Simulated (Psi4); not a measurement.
**TPSSh/6-31G(d) (spherical functions) run of CH2BCl2F (SMILES FB(Cl)CCl)**

What is the vertical ionisation energy of CH2BCl2F at TPSSh/6-31G* (spherical functions)? 

The results are computed with Psi4 1.11.

## (1) The structure to begin with

CH2BCl2F has 7 atoms, charge 0, and is taken as a singlet. SMILES: `FB(Cl)CCl`. The coordinates come from a PBE0-D4/def2-TZVP relaxation. This is one conformer, not always the lowest.

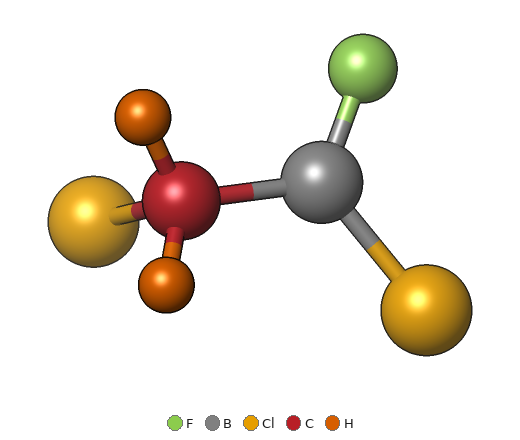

The structure, seen from a chosen angle (fluorine green, boron grey, chlorine amber, carbon red, hydrogen orange).

## (2) The energy at TPSSh/6-31G(d) (spherical functions)

Contents of input.json:

```json
{
  "schema_name": "qcschema_input",
  "schema_version": 1,
  "molecule": {
    "schema_name": "qcschema_molecule",
    "schema_version": 2,
    "symbols": ["F", "B", "Cl", "C", "Cl", "H", "H"],
    "geometry": [2.73896905, -1.45168761, 1.925064, 0.6706638, -1.41143644, 0.54820955, -0.46959694, -4.27777303, -0.63022366, -0.67406531, 1.16426027, -0.04006219, 0.91595025, 2.27485231, -2.82211699, -0.3960866, 2.57815335, 1.4303337, -2.67018301, 0.99512978, -0.49756489],
    "molecular_charge": 0,
    "molecular_multiplicity": 1,
    "fix_symmetry": "c1",
    "fix_com": true,
    "fix_orientation": true
  },
  "driver": "energy",
  "model": {
    "method": "tpssh",
    "basis": "6-31G*"
  },
  "keywords": {
    "reference": "rks",
    "puream": true,
    "e_convergence": 1e-09,
    "d_convergence": 1e-08,
    "scf_type": "pk",
    "dft_radial_points": 99,
    "dft_spherical_points": 590
  }
}
```

On the command line:

```console
$ psi4 --qcschema input.json -n 1 --memory 2200MB
```

stdout:

```text
[...]
  Running in c1 symmetry.
[...]
  Nuclear repulsion =  251.699498220549827
[...]
  Multiplicity = 1
[...]
  Nalpha       = 28
  Nbeta        = 28
[...]
    Number of basis functions: 82
[...]
   @RKS iter   1: -1084.36506362908767   -1.55263e-01   6.33556e-03 ADIIS/DIIS
[...]
   @RKS iter  12: -1084.49543742753099   -4.54747e-13   1.42586e-09 DIIS
[...]
    Orbital Energies [Eh]
    ---------------------
    Doubly Occupied:
       1A   -101.379635     2A   -101.377065     3A    -24.645416
       4A    -10.179376     5A     -9.387782     6A     -9.382652
       7A     -7.134192     8A     -7.132615     9A     -7.128918
      10A     -7.126834    11A     -7.121463    12A     -7.120983
      13A     -6.808706    14A     -1.213105    15A     -0.851242
      16A     -0.828709    17A     -0.674692    18A     -0.546966
      19A     -0.481597    20A     -0.471942    21A     -0.456718
      22A     -0.434023    23A     -0.414544    24A     -0.367930
      25A     -0.339469    26A     -0.322345    27A     -0.296498
      28A     -0.287657
[...]
  @RKS Final Energy: -1084.49543742753099
   => Energetics <=
    Nuclear Repulsion Energy =            251.6994982205498275
    One-Electron Energy =               -1996.9612510459146506
    Two-Electron Energy =                 730.6107958074128419
    DFT Exchange-Correlation Energy =     -69.8444804095791767
    Empirical Dispersion Energy =           0.0000000000000000
    VV10 Nonlocal Energy =                  0.0000000000000000
    Total Energy =                      -1084.4954374275309874
[...]
 Multipole Moments:
 ------------------------------------------------------------------------------------
     Multipole            Electronic (a.u.)      Nuclear  (a.u.)        Total (a.u.)
 ------------------------------------------------------------------------------------
 L = 1.  Multiply by 2.5417464519 to convert [e a0] to [Debye]
 Dipole X            :        -28.9520440           28.4813852           -0.4706588
 Dipole Y            :         43.8665676          -43.6131782            0.2533894
 Dipole Z            :         38.4505570          -37.9307716            0.5197853
 Magnitude           :                                                    0.7455888
[...]
```

The result, in JSON:

```text
{
 "driver": "energy",
 "model": {
  "method": "tpssh",
  "basis": "6-31G*"
 },
 "success": true,
 "return_result": -1084.495437427531,
 "properties": {
  "calcinfo_nbasis": 82,
  "calcinfo_nmo": 82,
  "calcinfo_nalpha": 28,
  "calcinfo_nbeta": 28,
  "calcinfo_natom": 7,
  "nuclear_repulsion_energy": 251.69949822054983,
  "return_energy": -1084.495437427531,
  "scf_one_electron_energy": -1996.9612510459147,
  "scf_two_electron_energy": 730.6107958074128,
  "scf_xc_energy": -69.84448040957918,
  "scf_dipole_moment": [-0.4706587578024397, 0.2533894473810463, 0.519785331743627],
  "scf_total_energy": -1084.495437427531,
  "scf_iterations": 12
 }
}
```

Run time: 25 s. Hardware: 1 thread of Intel Xeon 6975P-C (Granite Rapids), shared host; peak memory 1.2 GiB.

## (3) The doublet cation: energy and gradient at UTPSSh/6-31G(d) (spherical functions)

Contents of job.in:

```
memory 2200 mb

molecule {
  1 2
  F      1.449400    -0.768200     1.018700
  B      0.354900    -0.746900     0.290100
  Cl    -0.248500    -2.263700    -0.333500
  C     -0.356700     0.616100    -0.021200
  Cl     0.484700     1.203800    -1.493400
  H     -0.209600     1.364300     0.756900
  H     -1.413000     0.526600    -0.263300
  symmetry c1
}

set reference uks
set puream true
set e_convergence 1e-09
set d_convergence 1e-08
set scf_type pk
set dft_radial_points 99
set dft_spherical_points 590
set maxiter 100

e = gradient("tpssh/6-31G*")
print_variables()
```

On the command line:

```console
$ psi4 -n 1 job.in job.out
```

job.out, cut to the lines that bear on the results:

```text
[...]
  Running in c1 symmetry.
[...]
  Nuclear repulsion =  251.699498113820709
[...]
  Multiplicity = 2
[...]
  Nalpha       = 28
  Nbeta        = 27
[...]
    Number of basis functions: 82
[...]
   @UKS iter   1: -1083.94834834918947    2.61452e-01   6.48980e-03 DIIS/ADIIS
[...]
   @UKS iter  18: -1084.10261349756388   -1.36424e-12   5.27585e-09 DIIS
[...]
   @S^2 Observed:                7.528739806E-01
[...]
  @UKS Final Energy: -1084.10261349756388
   => Energetics <=
    Nuclear Repulsion Energy =            251.6994981138207095
    One-Electron Energy =               -1983.3368745518346259
    Two-Electron Energy =                 717.0381746804872591
    DFT Exchange-Correlation Energy =     -69.5034117400372651
    Empirical Dispersion Energy =           0.0000000000000000
    VV10 Nonlocal Energy =                  0.0000000000000000
    Total Energy =                      -1084.1026134975638797
[...]
 Multipole Moments:
 ------------------------------------------------------------------------------------
     Multipole            Electronic (a.u.)      Nuclear  (a.u.)        Total (a.u.)
 ------------------------------------------------------------------------------------
 L = 1.  Multiply by 2.5417464519 to convert [e a0] to [Debye]
 Dipole X            :          2.0964078           -2.8937503           -0.7973425
 Dipole Y            :         -2.4015765            3.3574661            0.9558895
 Dipole Z            :         -0.2320004            0.2293251           -0.0026753
 Magnitude           :                                                    1.2447839
[...]
  -Total Gradient:
     Atom            X                  Y                   Z
    ------   -----------------  -----------------  -----------------
       1        0.008665294855    -0.008135920522     0.004594976663
       2       -0.033157422126     0.041454167294    -0.017417703937
       3        0.005483918657    -0.007620784053     0.000689822751
       4        0.020880566347    -0.033601357585     0.028451540132
       5        0.003926524814     0.002982256033    -0.009922388409
       6       -0.008179102101     0.001845558671    -0.008427202425
       7        0.002409815265     0.003108535561     0.002041638139
[...]
```

It took 62 s on 1 thread of Intel Xeon 6975P-C (Granite Rapids), shared host; peak memory 1.2 GiB.

## (4) Summary of results

Level: TPSSh/6-31G* (spherical functions).

| quantity | value |
| --- | --- |
| singlet CH2BCl2F: total energy | -1084.49544 Eh |
| singlet CH2BCl2F: dipole moment | 1.90 D |
| singlet CH2BCl2F: HOMO energy | -7.83 eV |
| singlet CH2BCl2F: LUMO energy | -1.61 eV |
| singlet CH2BCl2F: HOMO–LUMO gap | 6.22 eV |
| doublet cation: total energy | -1084.10261 Eh |
| doublet cation: HOMO energy (highest over α and β) | -14.49 eV |
| doublet cation: LUMO energy (lowest over α and β) | -13.46 eV |
| doublet cation: ⟨S²⟩ | 0.753 |
| doublet cation: largest force on an atom | 2.873 eV/Å |
| vertical ionisation energy (to the doublet cation) | 10.689 eV |

**Reading.** The vertical ionisation energy comes to 10.69 eV (1031 kJ/mol). The negative HOMO energy of the first species, 7.83 eV, lies 2.86 eV below that difference.
